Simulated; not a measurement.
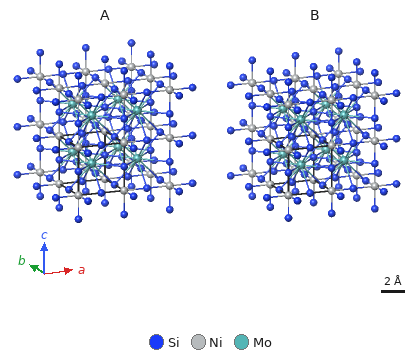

Two geometries of solid Si3NiMo (a generated structure, set up in Pm-3m) (coarse preliminary run), drawn at one scale. One is the start of a relaxation, the other its converged end. The picture is a ball-and-stick view of the cell of the calculation, repeated 2 × 2 × 2 with one cell outlined, seen slightly off an axis.

Method: DFT PBE, scalar-relativistic, plane waves, PAW. Settings: plane-wave cutoff 420 eV; k-point mesh 4 × 4 × 4; occupations gaussian; smearing width 0.1 eV; collinear spin; cell and atoms relaxed; force threshold 0.04 eV/Å; at most 70 steps.

Which one is relaxed?

Answer. Structure A is the relaxed one. After 3 accepted moves (4 points after the start) the energy has fallen by 142 meV per atom. All forces vanish by symmetry, so only the cell relaxes. Pressure: 22.23 GPa at the start and 0.13 GPa at the end. The SCF was repeated once at an unchanged geometry on a basis and grid sized afresh for the cell, which shifted the energy by 1.5 meV per atom at most. No atom moves by more than 0.005 Å relative to the cell. The volume changes by +17.8 %, with a = b = c 4.112 → 4.343 Å (+5.6 %). Some distances before and after: Mo–Si 2.908 → 3.071 Å, Ni–Si 2.056 → 2.172 Å. The space group stays Pm-3m (No. 221). The run took 25 s on 1 thread of Arm Neoverse V1 (shared host), peak memory 0.36 GiB.

Limits of the set-up: the k-point mesh may be coarse for a cell with partly filled bands.
